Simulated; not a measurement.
Geometry relaxation of SiHCl4F

SiHCl4F, computed with RKS PBE0-D4/def2-SVP.

The input holds or restrains some coordinates. It belongs to a series of runs on one base structure; here: pulled along the bonds that form and break, towards end A.

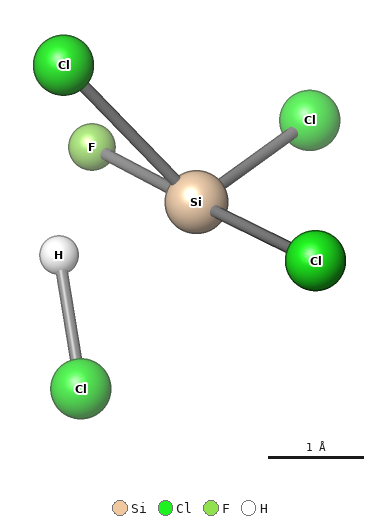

**Figure 1.** The structure as given in the input (ball-and-stick view, seen at a tilt).

### Input file
```yaml
crystal:
  periodic: [false, false, false]
  atoms:
    - { symbol: Si, position_ang: [0.0, 0.0, 0.0] }
    - { symbol: Cl, position_ang: [0.0, 0.0, 2.48] }
    - { symbol: Cl, position_ang: [2.0086, 0.0, -0.7093] }
    - { symbol: Cl, position_ang: [-1.0032, 1.7381, -0.7093] }
    - { symbol: Cl, position_ang: [-1.0032, -1.7381, -0.7093] }
    - { symbol: F, position_ang: [-1.7936, 0.0, 0.596] }
    - { symbol: H, position_ang: [-1.3527, 0.0, 1.7054] }
basis:
  gaussian: { orbitals: def2-SVP }
hamiltonian:
  xc: pbe0
  dispersion: d4
relax:
  f_tol: 0.15
  max_steps: 25
  restrain:
    - { distance: [0, 5], at: 2.79, k: 30.0 }
    - { distance: [6, 1], at: 2.57, k: 30.0 }
    - { distance: [0, 1], at: 2.13, k: 30.0 }
    - { distance: [6, 5], at: 0.92, k: 30.0 }
output:
  orbitals: {}
```

Run on 4 threads of Arm Neoverse V2, 24 GiB of memory available, shared host.

Command:
```bash
dft run input.yaml --threads 4 --pin off --max-ram 5120MiB --backend cpu --events-out ev --progress --plain --runs-dir out
```

### Log
```
The last accepted step is kept in [file] (removed where the run ends without a failure and the disk answers)
Engine: dft, aarch64-unknown-linux-gnu
Functional definition: PBE0
  parameter a = 0.25
  parameter kappa = 0.804
  parameter beta = 0.06672455060314922
  exchange = (1 - a)*pbe_x(kappa = kappa, mu = beta*pi^2/3) + a*exact_x
  correlation = pbe_c(beta = beta)
1058 factors; integrals over basis functions are off by at most 3.3e-4 eV
mean field evaluation 1: about -60658.6733 eV, gradient 3.4e1 eV
mean field evaluation 2: about -60655.1277 eV, gradient 5.6e1 eV
mean field evaluation 4: about -60661.1429 eV, gradient 1.6e0 eV
mean field evaluation 8: about -60661.1531 eV, gradient 2.3e-2 eV
mean field -60661.15314946 eV, -2229.2562606363 hartree, gradient 5.5e-5 eV, S^2 0.000000; 0 other end points of the search recorded, 0 dependent functions left out
the calculation of the forces begins
reference -60661.15317049 eV, -2229.2562614092 hartree; 46, 46 occupied and 63, 63 virtual orbitals, 1058 factors
relax step   1: F+E_penalty+E_count = -60661.41965522 eV  Δ(F+E_penalty+E_count) = +0.000e0 eV  max|allowed force component| = 4.850e0 eV/Å  E_restraint = 30.44958728 eV  max|allowed force component, restraints' pulls added| = 3.023e1 eV/Å  Δτ_max = 0.0000 Å  (26 SCF iters, accepted)
  distance Si 0 - F 5 = 1.8900 Å
  distance H 6 - Cl 1 = 1.5588 Å
  distance Si 0 - Cl 1 = 2.4800 Å
  distance H 6 - F 5 = 1.1938 Å
these checks for a lower state are left out or cut short: starts, cluster_reference, orbital_swaps, neighbouring_geometries, increment
1058 factors; integrals over basis functions are off by at most 4.6e-4 eV
mean field evaluation 16: about -60660.9419 eV, gradient 1.7e1 eV
mean field -60662.03055189 eV, -2229.2885045807 hartree, gradient 2.4e-5 eV, S^2 0.000000; 0 other end points of the search recorded, 0 dependent functions left out
[... from here on the field's lines of each further geometry are left out, up to the last ...]
relax step   2: F+E_penalty+E_count = -60662.29734596 eV  Δ(F+E_penalty+E_count) = -8.777e-1 eV  max|allowed force component| = 4.358e0 eV/Å  E_restraint = 14.51251772 eV  max|allowed force component, restraints' pulls added| = 2.106e1 eV/Å  Δτ_max = 0.1948 Å  (32 SCF iters, accepted)
relax step   3: F+E_penalty+E_count = -60662.68649287 eV  Δ(F+E_penalty+E_count) = -3.891e-1 eV  max|allowed force component| = 4.014e0 eV/Å  E_restraint = 4.69865599 eV  max|allowed force component, restraints' pulls added| = 1.342e1 eV/Å  Δτ_max = 0.1946 Å  (35 SCF iters, accepted)
relax step   4: F+E_penalty+E_count = -60663.35082461 eV  Δ(F+E_penalty+E_count) = -6.643e-1 eV  max|allowed force component| = 3.426e0 eV/Å  E_restraint = 0.61908729 eV  max|allowed force component, restraints' pulls added| = 5.998e0 eV/Å  Δτ_max = 0.1950 Å  (30 SCF iters, accepted)
relax step   5: F+E_penalty+E_count = -60664.24631088 eV  Δ(F+E_penalty+E_count) = -8.955e-1 eV  max|allowed force component| = 9.301e-1 eV/Å  E_restraint = 0.01092889 eV  max|allowed force component, restraints' pulls added| = 1.006e0 eV/Å  Δτ_max = 0.1942 Å  (30 SCF iters, accepted)
relax step   6: F+E_penalty+E_count = -60664.31923077 eV  Δ(F+E_penalty+E_count) = -7.292e-2 eV  max|allowed force component| = 1.047e0 eV/Å  E_restraint = 0.01314612 eV  max|allowed force component, restraints' pulls added| = 6.159e-1 eV/Å  Δτ_max = 0.1997 Å  (28 SCF iters, accepted)
relax step   7: F+E_penalty+E_count = -60664.40731027 eV  Δ(F+E_penalty+E_count) = -8.808e-2 eV  max|allowed force component| = 7.875e-1 eV/Å  E_restraint = 0.01411068 eV  max|allowed force component, restraints' pulls added| = 5.835e-1 eV/Å  Δτ_max = 0.0906 Å  (28 SCF iters, accepted)
relax step   8: F+E_penalty+E_count = -60664.41584084 eV  Δ(F+E_penalty+E_count) = -8.531e-3 eV  max|allowed force component| = 7.714e-1 eV/Å  E_restraint = 0.01236450 eV  max|allowed force component, restraints' pulls added| = 6.111e-1 eV/Å  Δτ_max = 0.0550 Å  (28 SCF iters, accepted)
relax step   9: F+E_penalty+E_count = -60664.41981075 eV  Δ(F+E_penalty+E_count) = -3.970e-3 eV  max|allowed force component| = 7.769e-1 eV/Å  E_restraint = 0.01267085 eV  max|allowed force component, restraints' pulls added| = 4.071e-1 eV/Å  Δτ_max = 0.0277 Å  (28 SCF iters, accepted)
the calculation of the forces begins
reference -60664.13697827 eV, -2229.3659143224 hartree; 46, 46 occupied and 63, 63 virtual orbitals, 1060 factors
relax step  10: F+E_penalty+E_count = -60664.42002067 eV  Δ(F+E_penalty+E_count) = -2.099e-4 eV  max|allowed force component| = 7.779e-1 eV/Å  E_restraint = 0.01172173 eV  max|allowed force component, restraints' pulls added| = 7.144e-3 eV/Å  Δτ_max = 0.0072 Å  (23 SCF iters, accepted)
  distance Si 0 - F 5 = 2.8003 Å
  distance H 6 - Cl 1 = 2.5676 Å
  distance Si 0 - Cl 1 = 2.1043 Å
  distance H 6 - F 5 = 0.9231 Å
1060 factors; integrals over basis functions are off by at most 8.7e-4 eV
mean field evaluation 96: about -60664.1370 eV, gradient 3.3e-4 eV
```

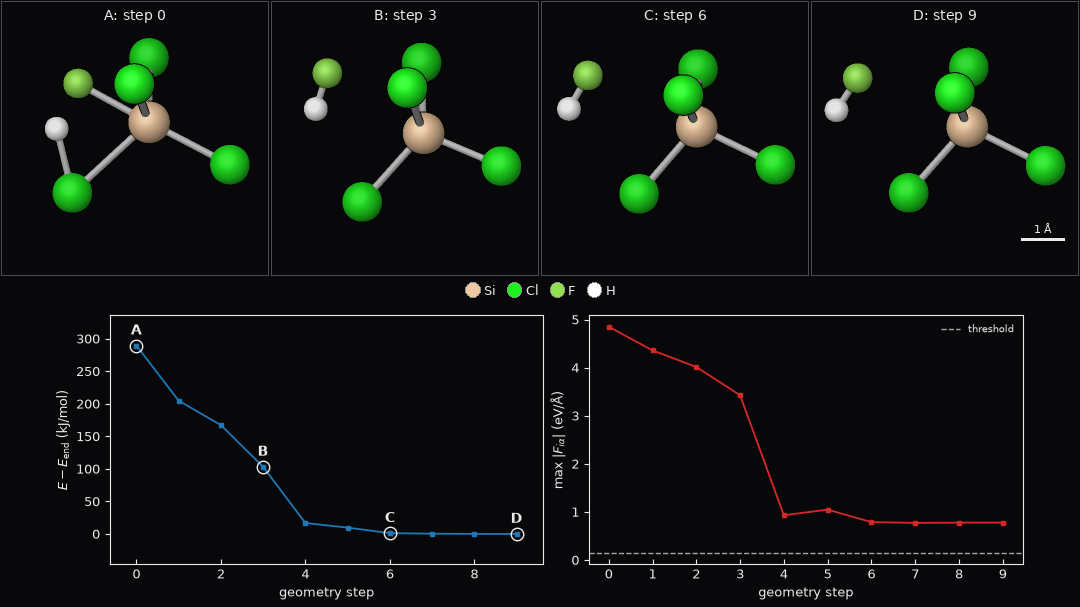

**Figure 2.** Frames of the restrained relaxation (ball-and-stick view, seen at a tilt) above the curves, on which the letters mark them (the first geometry is step 0 here and step 1 in the log).

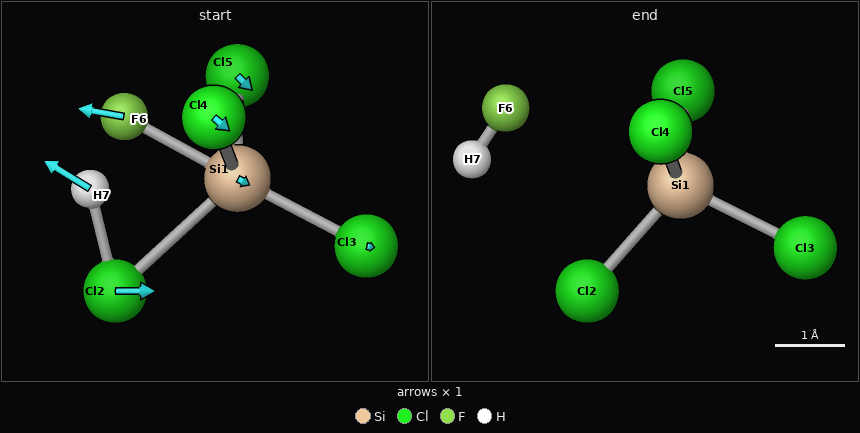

**Figure 3.** Before (left) and after (right) the restrained relaxation, at one scale (ball-and-stick view, seen at a tilt). The teal arrows give the displacements, at true length. H7 moves most after the best rigid fit: 0.83 Å. By element the largest moves are H 0.83 Å, F 0.72 Å, Cl 0.62 Å, Si 0.22 Å. Among the contacts that change: Cl2–H7 1.559 → 2.568 Å, Si1–F6 1.890 → 2.800 Å, Si1–Cl2 2.480 → 2.104 Å, F6–H7 1.194 → 0.923 Å. New bonds form: F6–H7 (1.19 → 0.92 Å). Bonds break: Cl2–H7 (1.56 → 2.57 Å), Si1–F6 (1.89 → 2.80 Å). Among the angles that change: Cl2–Si1–Cl3 109.4° → 104.7°, Cl4–Si1–Cl5 109.5° → 113.8°, Cl3–Si1–Cl4 109.5° → 107.1°. After 9 geometry steps the energy has fallen by 289.5 kJ/mol. Largest force component: 4.9 eV/Å at the start, 0.78 eV/Å at the end. (Atoms are counted from 1 in the order of the input.)

```
mean field -60664.13695723 eV, -2229.3659135494 hartree, gradient 7.2e-6 eV, S^2 0.000000; 1 other end points of the search recorded, 0 dependent functions left out
the calculation of the forces begins
reference -60664.13697827 eV, -2229.3659143224 hartree; 46, 46 occupied and 63, 63 virtual orbitals, 1060 factors
Total energy: -60664.42004170 eV, -2229.3763167117 hartree
Atom 0 at     0.216765     0.002521    -0.052491 Å, force     0.344180    -0.000983     0.658697 eV/Å
Atom 1 at     0.369328     0.005198     2.046294 Å, force    -0.132928    -0.001420    -0.777938 eV/Å
Atom 2 at     2.150664    -0.003019    -0.713776 Å, force     0.001852     0.001048    -0.000592 eV/Å
Atom 3 at    -0.647322     1.702306    -0.745504 Å, force    -0.001575    -0.001084     0.002169 eV/Å
Atom 4 at    -0.653497    -1.697515    -0.737791 Å, force    -0.000479    -0.001001    -0.000944 eV/Å
Atom 5 at    -2.387321     0.006771     0.977371 Å, force    -0.306580     0.003363     0.017006 eV/Å
Atom 6 at    -2.192716    -0.016263     1.879397 Å, force     0.095530     0.000078     0.101603 eV/Å
Dipole moment:    -0.110284    -0.007023     0.284021 e Å
```

### Trajectory as extended XYZ (Å, eV, eV/Å), 10 frames, from step=1 to step=10
```
7
Properties=species:S:1:pos:R:3:forces:R:3 step=1 energy=-60661.41965
Si    0.0000    0.0000    0.0000   -1.9388   0.0000  -1.1709
Cl    0.0000    0.0000    2.4800    0.4651   0.0000  -1.4872
Cl    2.0086    0.0000   -0.7093   -1.6031   0.0000   0.9809
Cl   -1.0032    1.7381   -0.7093    2.4122   0.8590  -1.0067
Cl   -1.0032   -1.7381   -0.7093    2.4122  -0.8590  -1.0067
F    -1.7936    0.0000    0.5960   -0.8752   0.0000   4.8504
H    -1.3527    0.0000    1.7054   -0.8724   0.0000  -1.1598
7
Properties=species:S:1:pos:R:3:forces:R:3 step=2 energy=-60662.29735
Si    0.0911    0.0000    0.0391   -2.4163   0.0000  -0.3752
Cl    0.1752    0.0000    2.4495    0.1075   0.0000  -2.5188
Cl    2.0065    0.0000   -0.7017   -0.5530   0.0000   0.5326
Cl   -0.9683    1.7364   -0.7141    2.2043  -0.3519  -0.1288
Cl   -0.9683   -1.7364   -0.7141    2.2043   0.3519  -0.1288
F    -1.9541    0.0000    0.6781   -0.0776   0.0000   4.3584
H    -1.5262    0.0000    1.6168   -1.4692   0.0000  -1.7394
7
Properties=species:S:1:pos:R:3:forces:R:3 step=3 energy=-60662.68649
Si    0.2086    0.0000    0.0741   -4.0138   0.0000   0.2674
Cl    0.3277    0.0000    2.3879   -0.0682   0.0000  -2.7251
Cl    2.0151    0.0000   -0.7010    1.2115   0.0000  -0.2386
Cl   -0.9398    1.7193   -0.7070    2.1561  -0.9964   0.4305
Cl   -0.9398   -1.7193   -0.7070    2.1561   0.9964   0.4305
F    -2.1063    0.0000    0.7547   -2.1718   0.0000  -1.0108
H    -1.7096    0.0000    1.5518    0.7303   0.0000   2.8460
7
Properties=species:S:1:pos:R:3:forces:R:3 step=4 energy=-60663.35083
Si    0.2602    0.0000    0.1013   -3.4262   0.0000  -0.2201
Cl    0.4670    0.0000    2.2853   -0.4018   0.0000  -2.1116
Cl    2.0590    0.0000   -0.7095    1.1099   0.0000  -0.2998
Cl   -0.8823    1.6899   -0.6889    1.8322  -1.1025   0.7101
Cl   -0.8823   -1.6899   -0.6889    1.8322   1.1025   0.7101
F    -2.2990    0.0000    0.7845   -1.5640   0.0000  -0.7870
H    -1.8665    0.0000    1.5697    0.6178   0.0000   1.9984
7
Properties=species:S:1:pos:R:3:forces:R:3 step=5 energy=-60664.24631
Si    0.2355    0.0000    0.0401   -0.6584   0.0000  -0.0525
Cl    0.5039    0.0000    2.1295   -0.4833   0.0000  -0.9301
Cl    2.1063    0.0000   -0.7246    0.3043   0.0000  -0.1302
Cl   -0.7558    1.6733   -0.6539    0.6308  -0.2947   0.2496
Cl   -0.7558   -1.6733   -0.6539    0.6308   0.2947   0.2496
F    -2.4443    0.0000    0.8481   -0.5092   0.0000   0.0261
H    -2.0339    0.0000    1.6682    0.0849   0.0000   0.5876
7
Properties=species:S:1:pos:R:3:forces:R:3 step=6 energy=-60664.31923
Si    0.1508    0.0000   -0.0804    1.0470   0.0008   0.9284
Cl    0.4103    0.0002    2.0080   -0.4715  -0.0005  -0.5795
Cl    2.1016    0.0000   -0.7202   -0.0768  -0.0001  -0.2092
Cl   -0.6030    1.8016   -0.6537   -0.2311  -0.3575  -0.1296
Cl   -0.6029   -1.8017   -0.6534   -0.2319   0.3579  -0.1288
F    -2.4576    0.0011    0.9432   -0.1633  -0.0004  -0.1262
H    -2.1432   -0.0011    1.8100    0.1275  -0.0002   0.2449
7
Properties=species:S:1:pos:R:3:forces:R:3 step=7 energy=-60664.40731
Si    0.2053    0.0001   -0.0439    0.4582  -0.0013   0.6875
Cl    0.4010    0.0000    2.0529   -0.2558   0.0003  -0.7875
Cl    2.1256    0.0000   -0.7416    0.0357   0.0000  -0.0233
Cl   -0.6429    1.7290   -0.6891   -0.0409  -0.1017  -0.0311
Cl   -0.6432   -1.7288   -0.6891   -0.0397   0.1021  -0.0315
F    -2.4227   -0.0007    0.9417   -0.3314   0.0001  -0.2953
H    -2.1673    0.0004    1.8226    0.1739   0.0005   0.4813
7
Properties=species:S:1:pos:R:3:forces:R:3 step=8 energy=-60664.41584
Si    0.2124    0.0001   -0.0551    0.3827   0.0154   0.7122
Cl    0.3735    0.0016    2.0433   -0.1484  -0.0039  -0.7714
Cl    2.1423    0.0005   -0.7254    0.0274  -0.0010  -0.0148
Cl   -0.6427    1.7141   -0.7270   -0.0242  -0.0592  -0.0261
Cl   -0.6403   -1.7175   -0.7208   -0.0419   0.0580  -0.0180
F    -2.3946    0.0205    0.9724   -0.3774   0.0087  -0.3757
H    -2.1947   -0.0193    1.8661    0.1818  -0.0180   0.4938
7
Properties=species:S:1:pos:R:3:forces:R:3 step=9 energy=-60664.41981
Si    0.2189    0.0046   -0.0520    0.3416  -0.0212   0.6614
Cl    0.3666    0.0083    2.0469   -0.1098   0.0000  -0.7769
Cl    2.1508   -0.0056   -0.7205   -0.0080   0.0041   0.0178
Cl   -0.6437    1.7049   -0.7427   -0.0089   0.0157  -0.0096
Cl   -0.6544   -1.6961   -0.7314    0.0017  -0.0067  -0.0127
F    -2.3871    0.0060    0.9730   -0.2556  -0.0003   0.2915
H    -2.1951   -0.0220    1.8803    0.0390   0.0086  -0.1715
7
Properties=species:S:1:pos:R:3:forces:R:3 step=10 energy=-60664.42002
Si    0.2168    0.0025   -0.0525    0.3442  -0.0010   0.6587
Cl    0.3693    0.0052    2.0463   -0.1329  -0.0014  -0.7779
Cl    2.1507   -0.0030   -0.7138    0.0019   0.0010  -0.0006
Cl   -0.6473    1.7023   -0.7455   -0.0016  -0.0011   0.0022
Cl   -0.6535   -1.6975   -0.7378   -0.0005  -0.0010  -0.0009
F    -2.3873    0.0068    0.9774   -0.3066   0.0034   0.0170
H    -2.1927   -0.0163    1.8794    0.0955   0.0001   0.1016
```

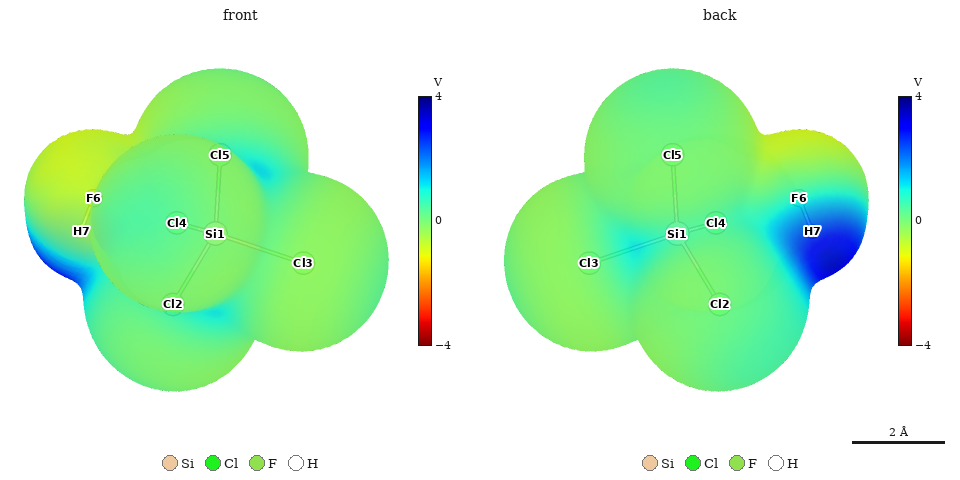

**Figure 4.** The molecular electrostatic potential painted on the density surface at 0.002 e/bohr³, seen at a tilt and from behind; red is negative and blue positive.

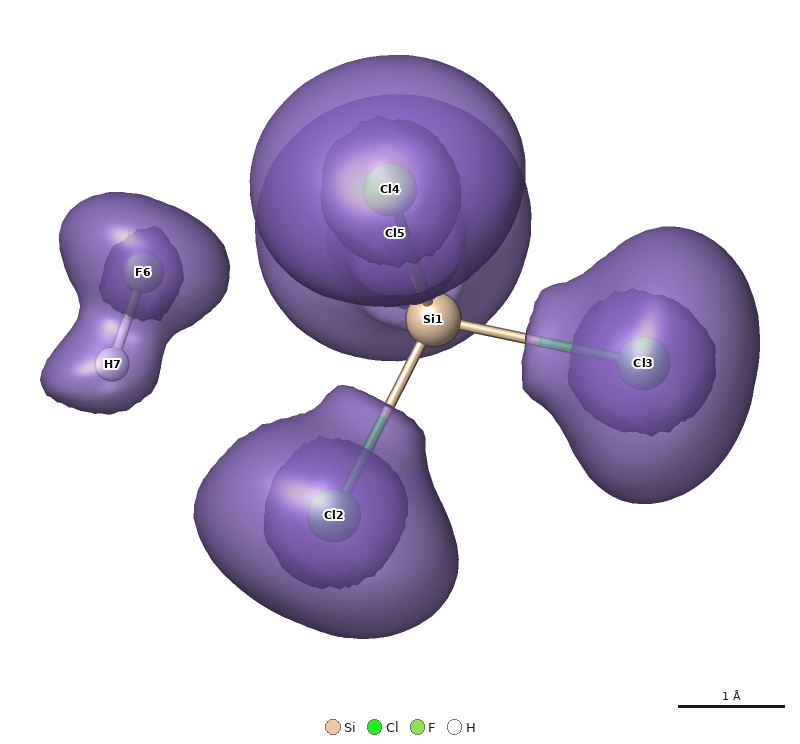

**Figure 5.** Isosurface of the ELF at 0.75 (purple), seen face on. Only the valence region is drawn (cores and ρ < 0.01 e/Å³ removed). Along the contacts the grid gives the following. Si1···F6 (2.80 Å): the ELF is only about 0.05 between them.

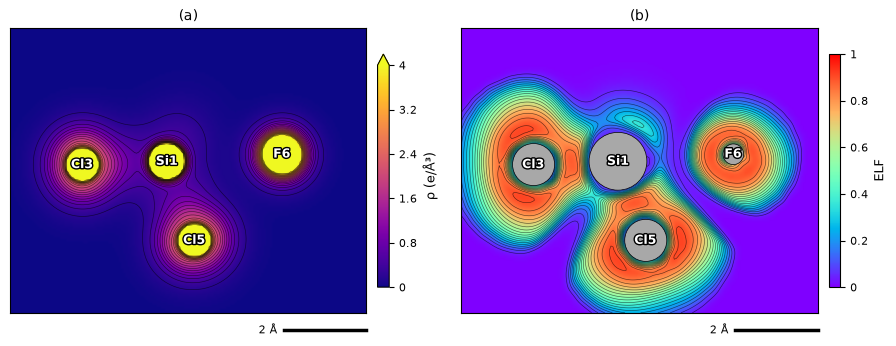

**Figure 6.** (a) total electron density; (b) electron localisation function on the plane of atoms Cl3, Si1 and Cl5. Grey discs, where drawn, cover atomic cores. The section cuts through Si, Cl and F sites. Si1···F6 (2.80 Å): ρ at the midpoint is about 0.1 e/Å³; the ELF is only about 0.05 between them.

### Summary

- outcome: converged under the restraints of the input
- total energy: −60664.4200 eV
- mean-field energy: −60664.1370 eV
- largest force (length of the vector) at the end, held atoms and coordinates included: 0.789 eV/Å
- wall time: 18 s (CPU time 66 s)
- peak memory: 0.29 GiB
